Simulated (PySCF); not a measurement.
**C4H7F: NMR shielding calculation**

C4H7F, computed with GIAO wB97X-D/pcSseg-2 NMR shielding, non-relativistic, gas phase (PySCF 2.14.0).

The geometry comes from this level: PBE0-D3(BJ)/def2-SVP. Figures and captions count atoms from 1; the log counts them from 0 in places.

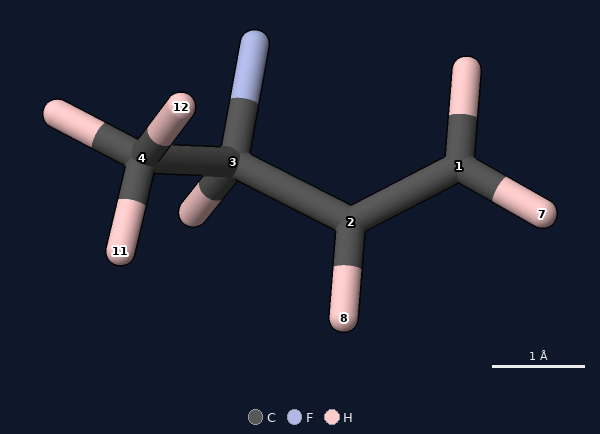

The structure as given in the input (stick view, seen at a tilt; atoms are numbered from 1 in the order of the input).

Input file:
```
{"job": {"xc": "wB97X-D", "basis": "pcSseg-2", "kind": "nmr", "pop": false}, "charge": 0, "multiplicity": 1}
C     -2.049329     0.179647     0.461409
C     -0.859433    -0.398064     0.307840
C      0.433963     0.212259     0.751770
C      1.389916     0.459952    -0.398104
F      0.198200     1.407388     1.397121
H     -2.135735     1.155822     0.945581
H     -2.965070    -0.304057     0.113608
H     -0.771695    -1.379415    -0.172760
H      0.912235    -0.463195     1.487870
H      2.323903     0.906754    -0.028101
H      1.632953    -0.481250    -0.913474
H      0.930260     1.146057    -1.125143
```

The first line tells a small driver script what to run in PySCF; the rest is the geometry in Å.

Run as:
```bash
OMP_NUM_THREADS=1 python <driver script> task.json out
```

The program's output:
```
coarse grid: 9776 points
cycle   1  E = -256.4173261969  dE =  5.054e-01  |g| = 5.542e-01  |ddm| = 2.176e+00
cycle   2  E = -256.4156520121  dE =  1.674e-03  |g| = 6.330e-01  |ddm| = 5.757e-01
cycle   3  E = -256.4735182479  dE = -5.787e-02  |g| = 5.419e-02  |ddm| = 2.867e-01
cycle   4  E = -256.4740324296  dE = -5.142e-04  |g| = 2.175e-02  |ddm| = 4.382e-02
cycle   5  E = -256.4741448245  dE = -1.124e-04  |g| = 4.495e-03  |ddm| = 2.157e-02
cycle   6  E = -256.4741498850  dE = -5.060e-06  |g| = 1.531e-03  |ddm| = 4.901e-03
final grid: 94040 points
cycle   7  E = -256.4784635649  dE = -2.081e-04  |g| = 8.908e-03  |ddm| = 5.136e-02
cycle   8  E = -256.4784615016  dE =  2.063e-06  |g| = 1.019e-02  |ddm| = 9.364e-03
cycle   9  E = -256.4784767584  dE = -1.526e-05  |g| = 6.617e-04  |ddm| = 4.376e-03
cycle  10  E = -256.4784768259  dE = -6.748e-08  |g| = 3.618e-04  |ddm| = 7.185e-04
cycle  11  E = -256.4784768569  dE = -3.100e-08  |g| = 5.261e-05  |ddm| = 2.718e-04
cycle  12  E = -256.4784768576  dE = -6.811e-10  |g| = 2.659e-05  |ddm| = 7.670e-05
```

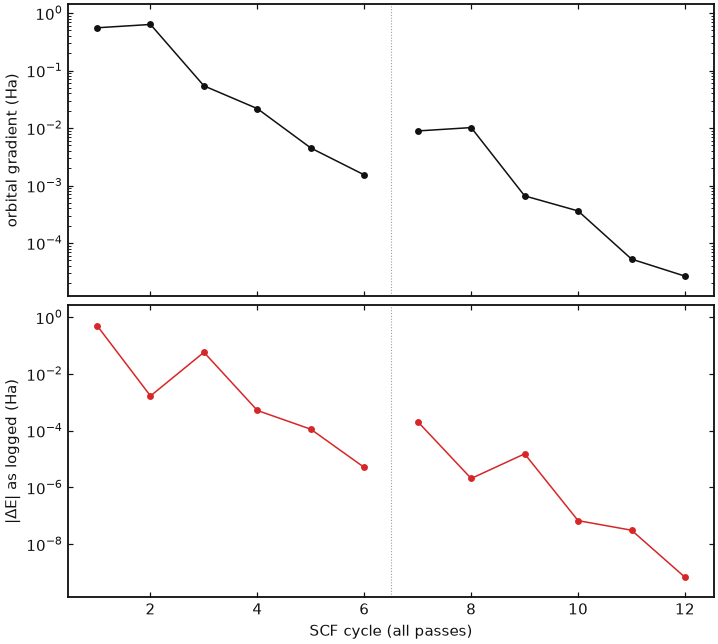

Convergence of the self-consistent field: orbital gradient and size of the energy change against the SCF cycle. The dotted line marks the change from a coarse to the final integration grid. The first 6 cycles use a coarse grid, the final grid takes over at cycle 7, and the field converges after 12 cycles in all.

```
converged SCF energy = -256.4784768576

GIAO shielding tensors (ppm)
atom      isotropic    diamagn.    paramagn.     s11        s22        s33       span
  0 C       60.553     252.097    -191.544    -60.470     66.726    175.404    235.875
  1 C       31.310     257.862    -226.552    -98.032     49.990    141.973    240.005
  2 C       91.903     236.089    -144.186     59.441     75.450    140.818     81.377
  3 C      160.300     243.853     -83.553    145.125    153.760    182.017     36.893
  4 F      387.480     468.406     -80.926    362.488    377.556    422.397     59.909
  5 H       25.506      30.724      -5.218     22.230     24.188     30.100      7.869
  6 H       25.914      29.687      -3.773     23.291     25.317     29.133      5.842
  7 H       25.202      32.574      -7.371     22.968     24.739     27.900      4.932
  8 H       26.363      29.115      -2.752     23.823     25.576     29.690      5.867
  9 H       29.791      28.889       0.902     26.231     27.611     35.531      9.300
 10 H       30.234      30.487      -0.253     26.515     28.216     35.970      9.455
 11 H       30.226      30.297      -0.072     27.161     28.917     34.599      7.438
```

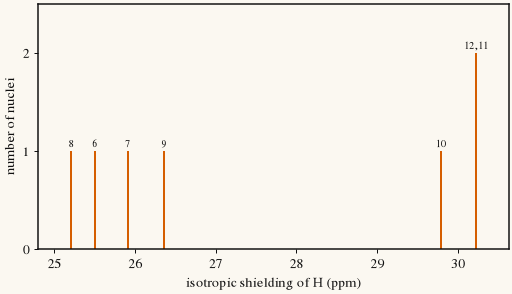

Isotropic shieldings of the hydrogen nuclei in this fixed geometry, labelled by atom number; shielding grows to the right, so chemical shift grows to the left. The least shielded is H8 (25.2 ppm), the most shielded H11 (30.2 ppm).

Summary:

```csv
quantity,value
outcome,converged
total energy,−256.478477 hartree
HOMO,−9.50 eV
LUMO,1.82 eV
dipole moment,1.80 D
"isotropic shielding, C",31.3 to 160.3 ppm
"isotropic shielding, F",387.5 ppm
"isotropic shielding, H",25.2 to 30.2 ppm
hardware,"1 CPU thread, shared host"
wall time,33 s
peak memory,1.1 GiB
```

Hardware: one thread of Arm Neoverse V1. The machine was shared with other jobs.
